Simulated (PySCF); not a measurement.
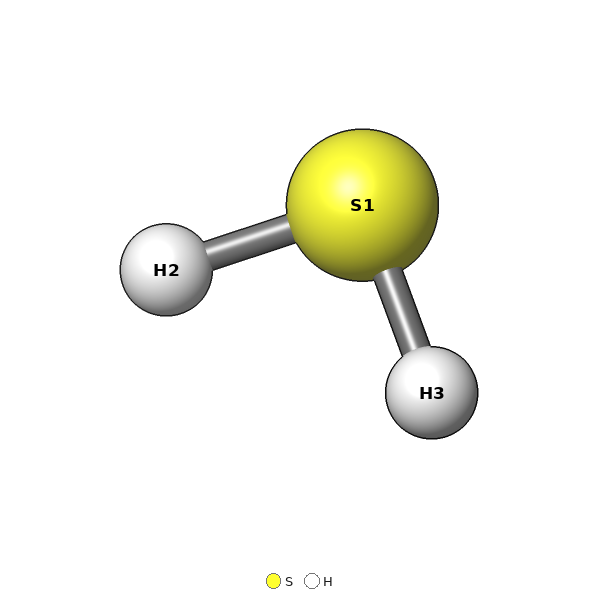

Computed geometry: GFN2-xTB optimisation. No frequency run is at hand to confirm it as a minimum. Method: B3LYP/pcJ-1 indirect spin-spin coupling, non-relativistic, gas phase (PySCF 2.14.0). Isotopes: 1H, 33S.

Give the spin–spin coupling constants of these pairs, with the number of bonds between them: S1/H3, S1/H2, H2/H3.

| pair | bonds apart | J (Hz) |
| --- | --- | --- |
| S1, H3 | 1 | 28.6 |
| S1, H2 | 1 | 28.6 |
| H2, H3 | 2 | −11.4 |

Timing: the B3LYP/pcJ-1 indirect spin-spin coupling run behind this (3 atoms in its input) took 0.5 s of wall time on one thread (processor not recorded).
